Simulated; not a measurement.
# CH₅NOS₂W: what the fields show

```xyz
11

C    -0.8755   -0.4877    2.1006
N     0.7771   -0.1683   -2.4927
O    -0.8922    1.6598   -0.7905
S     2.0950    1.3398    0.2153
S    -0.3978   -1.2993    0.5354
W     0.3606    0.5088   -0.7384
H    -1.5948    0.3228    1.9204
H    -1.3480   -1.2606    2.7215
H     0.0131   -0.0941    2.6125
H     1.7093   -0.4484   -2.7921
H     0.1533   -0.0727   -3.2921
```

Geometry: PBE0-D4/def2-SVP; core potentials replace the inner electrons of W.

All numbers below come from isolated molecule in a Gaussian basis; Kohn-Sham density functional theory, functional PBE0.

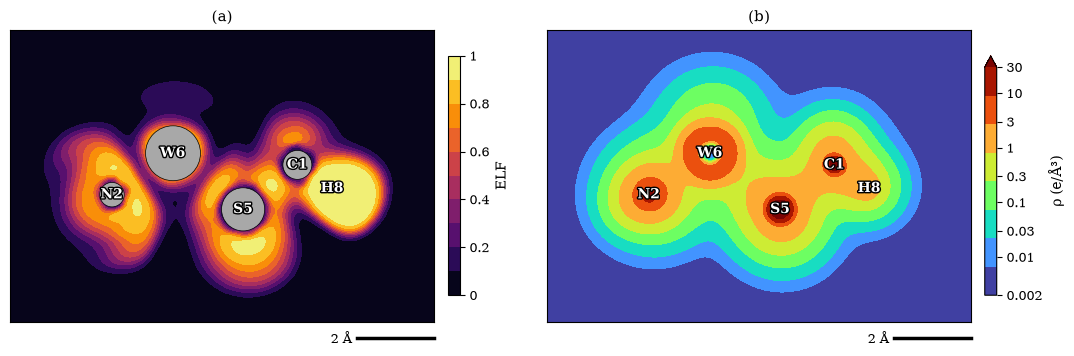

Figure 1. (a) electron localisation function; (b) electron density on the plane of atoms C1, S5 and W6. Grey discs cover the atomic cores in the ELF map.

What does the map show?

- The plane passes through C, N, S, W and H nuclei.
- C–S (1.83 Å): ρ is about 1.2 e/Å³ halfway; the ELF peaks at about 0.90 between the atoms, as expected for localised, covalent bonding.
- W–N (1.93 Å): ρ at the midpoint is about 1.1 e/Å³; the ELF peaks at about 0.85 in the valence shell of N, 0.6 Å from its nucleus, and is about 0.30 at the midpoint.
- W–S (2.34 Å): the density is about 0.73 e/Å³ at the midpoint; the ELF peaks at about 0.85 in the valence shell of S, 0.9 Å from its nucleus, and is about 0.55 at the midpoint.
- C–H (1.10 Å): the density is about 1.9 e/Å³ at the midpoint; the ELF climbs to about 1 towards the hydrogen, as it does in any bond to H (a covalent bond by its length).

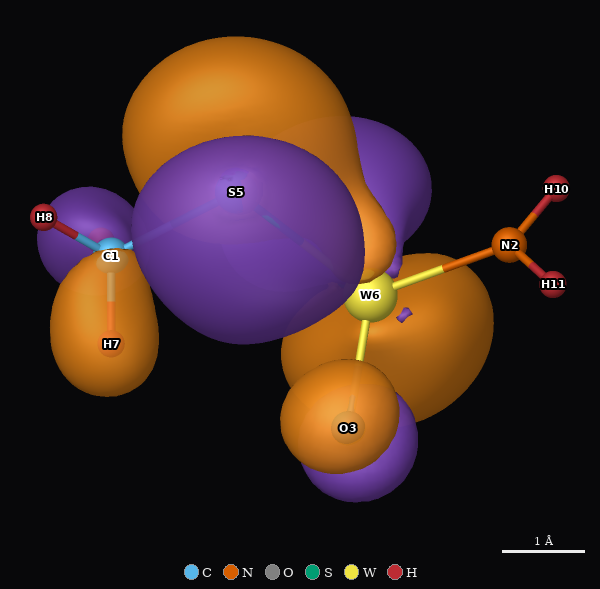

Figure 2. One frontier orbital at ±0.06 Å⁻³ᐟ² (orange and purple are the two phases), seen from one side.

Which orbital is it: HOMO or LUMO?

The HOMO, at −7.09 eV. Its weight (Hirshfeld) is mainly on S5 (about 45 %), S4 (about 35 %) and W6 (about 5 %); largely a combination of lone pairs on S5 and S4.

Cost: the run behind this (11 atoms in its input) took 14 s of wall time on 2 threads of AMD EPYC 7R43 (Zen 3). The command was `dft run input.yaml --threads 2 --pin off --max-ram 6090MiB --events-out events.jsonl --progress --plain --runs-dir runs`. The host was shared, so the time is rough. The program was a development build.
